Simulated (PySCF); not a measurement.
# B3H5O2 (SMILES BOBOB) at NEVPT2(6,6)/6-31G(d) (spherical functions, max memory mb 1860)

Aim: the vertical ionisation energy of B3H5O2 at NEVPT2(6,6)/6-31G* (spherical functions, max memory mb 1860), from 2 runs. Input form: a Python script.

The results are computed with PySCF 2.14.0.

### 1 The structure to begin with

B3H5O2 has 10 atoms, charge 0, and is taken as a singlet. SMILES: `BOBOB`. The shape comes from GFN2-xTB, which is rough for such elements, and wasn't checked as a minimum.

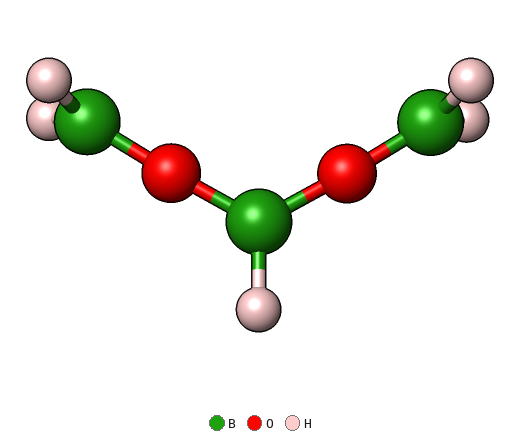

Viewed from a chosen angle; boron green, oxygen red, hydrogen pink.

### 2 A single-point energy at NEVPT2(6,6)/6-31G(d) (spherical functions, max memory mb 1860)

input.py

```python
import numpy
from pyscf import gto, scf, mp, mcscf, mrpt

mol = gto.M(
    atom=[
    ('B', (-1.885180, -0.094500, 1.287300)),
    ('O', (-0.902370, -0.537020, 0.560800)),
    ('B', (0.146820, -0.920680, -0.149210)),
    ('O', (0.974750, -0.029360, -0.670390)),
    ('B', (1.756370, 0.885380, -1.161620)),
    ('H', (-1.733100, 0.058690, 2.449420)),
    ('H', (-2.929150, 0.130770, 0.781440)),
    ('H', (0.343770, -2.073630, -0.324280)),
    ('H', (2.686820, 1.257600, -0.535130)),
    ('H', (1.541280, 1.322750, -2.238340)),
],
    verbose=3,
    basis='6-31g*',
    max_memory=1860,
)

mf = mol.RHF()
mf.conv_tol = 1e-10
mf.kernel()
if not mf.converged:
    mf = mf.newton().run(mf.mo_coeff, mf.mo_occ)

pt = mp.MP2(scf.addons.convert_to_uhf(mf)).run()
noons, natorbs = mcscf.addons.make_natural_orbitals(pt)
print('natural occupations', numpy.round(noons[:40], 4))
cas = mcscf.CASSCF(mf, 6, 6)
cas.fix_spin_(ss=0.0)
cas.natorb = True
cas.kernel(natorbs)
e_pt2 = mrpt.NEVPT(cas).kernel()
e_tot = cas.e_tot + e_pt2
print('Final energy', e_tot)
```

The run is started by

```bash
$ OMP_NUM_THREADS=1 python input.py
```

What it wrote:

```text
converged SCF energy = -226.843788571742
E(UMP2) = -227.416256603135  E_corr = -0.572468031392864
E(SCS-UMP2) = -227.406452734413  E_corr = -0.562664162670859
natural occupations [1.9999 1.9999 1.9998 1.9998 1.9997 1.988  1.9867 1.9821 1.9807 1.9806
 1.9803 1.9793 1.9691 1.9664 1.966  1.9625 1.9609 1.9596 0.0325 0.0269
 0.0262 0.0208 0.0186 0.0184 0.0165 0.0158 0.0121 0.0116 0.0098 0.0098
 0.0088 0.0075 0.0074 0.007  0.0066 0.0064 0.0057 0.005  0.005  0.0048]
CASSCF energy = -226.903862921658
CASCI E = -226.903862921658  E(CI) = -9.93255816349989  S^2 = 0.0000000
Sr    (-1)',   E = -0.00223948670914
Si    (+1)',   E = -0.00088366134814
Sijrs (0)  ,   E = -0.27006270071578
Sijr  (+1) ,   E = -0.01348294116339
Srsi  (-1) ,   E = -0.08566959177979
Srs   (-2) ,   E = -0.02926867575211
Sij   (+2) ,   E = -0.00121024426005
Sir   (0)' ,   E = -0.09524753717110
Nevpt2 Energy = -0.498064838899501
Final energy -227.40192776055784
```

Run time: 68 s. Hardware: 1 thread of Intel Xeon at 2.50GHz (Skylake/Cascade Lake), shared host; peak memory 0.25 GiB.

### 3 The doublet cation

Changes to input.py since step 2:

```diff
@@ -3,4 +3,4 @@
 
-mol = gto.M(
-    atom=[
+molecule = gto.Mole()
+molecule.atom = [
     ('B', (-1.885180, -0.094500, 1.287300)),
@@ -15,9 +15,11 @@
     ('H', (1.541280, 1.322750, -2.238340)),
-],
-    verbose=3,
-    basis='6-31g*',
-    max_memory=1860,
-)
+]
+molecule.spin = 1
+molecule.verbose = 3
+molecule.max_memory = 1860
+molecule.charge = 1
+molecule.basis = '6-31g*'
+molecule.build()
 
-mf = mol.RHF()
+mf = scf.ROHF(molecule)
 mf.conv_tol = 1e-10
@@ -30,4 +32,4 @@
 print('natural occupations', numpy.round(noons[:40], 4))
-cas = mcscf.CASSCF(mf, 6, 6)
-cas.fix_spin_(ss=0.0)
+cas = mcscf.CASSCF(mf, 6, 5)
+cas.fix_spin_(ss=0.75)
 cas.natorb = True
@@ -35,3 +37,3 @@
 e_pt2 = mrpt.NEVPT(cas).kernel()
-e_tot = cas.e_tot + e_pt2
-print('Final energy', e_tot)
+e_final = cas.e_tot + e_pt2
+print('E(%s) = %.9f' % ('NEVPT2', e_final))
```

The run is started by

```bash
$ OMP_NUM_THREADS=1 python input.py
```

What it wrote:

```text
converged SCF energy = -226.433551891935
E(UMP2) = -227.028408394748  E_corr = -0.594856502812572
E(SCS-UMP2) = -227.013677629748  E_corr = -0.580125737813162
natural occupations [1.9999 1.9999 1.9997 1.9997 1.9997 1.9875 1.9858 1.9805 1.9776 1.9771
 1.9731 1.9679 1.9647 1.9605 1.9589 1.9569 1.9424 1.024  0.0341 0.0289
 0.0273 0.0228 0.0196 0.0175 0.0168 0.0163 0.0135 0.0116 0.0098 0.0097
 0.0082 0.0074 0.0072 0.0066 0.0064 0.0057 0.0056 0.0049 0.0048 0.0047]
CASSCF energy = -226.495468282181
CASCI E = -226.495468282181  E(CI) = -9.52527549180508  S^2 = 0.7500000
Sr    (-1)',   E = -0.01080517731223
Si    (+1)',   E = -0.00446082343461
Sijrs (0)  ,   E = -0.27468572494061
Sijr  (+1) ,   E = -0.04311133088346
Srsi  (-1) ,   E = -0.07764515256906
Srs   (-2) ,   E = -0.01180188945700
Sij   (+2) ,   E = -0.00207785379121
Sir   (0)' ,   E = -0.07720313485100
Nevpt2 Energy = -0.501791087239187
E(NEVPT2) = -226.997259369
```

Wall time 34 s (1 thread of Intel Xeon at 2.50GHz (Skylake/Cascade Lake), shared host); peak memory 0.24 GiB.

### 4 Outcome

Level: NEVPT2(6,6)/6-31G* (spherical functions, max memory mb 1860).

| quantity | value |
| --- | --- |
| singlet B3H5O2: total energy | -227.40193 Eh |
| singlet B3H5O2: dipole moment (Hartree–Fock density) | 0.21 D |
| singlet B3H5O2: HOMO energy (Hartree–Fock orbitals) | -11.69 eV |
| singlet B3H5O2: LUMO energy (Hartree–Fock orbitals) | 3.63 eV |
| singlet B3H5O2: HOMO–LUMO gap (Hartree–Fock orbitals) | 15.32 eV |
| doublet cation: total energy | -226.99726 Eh |
| vertical ionisation energy (to the doublet cation) | 11.012 eV |

Removing an electron at fixed nuclei costs 11.01 eV (254 kcal/mol). Mulliken charges (singlet B3H5O2) of the mean-field density run from -0.42 on O2 to +0.56 on B3; they depend strongly on the basis. Mulliken charges (doublet cation) of the mean-field density run from -0.27 on O2 to +0.54 on B3; they depend strongly on the basis.
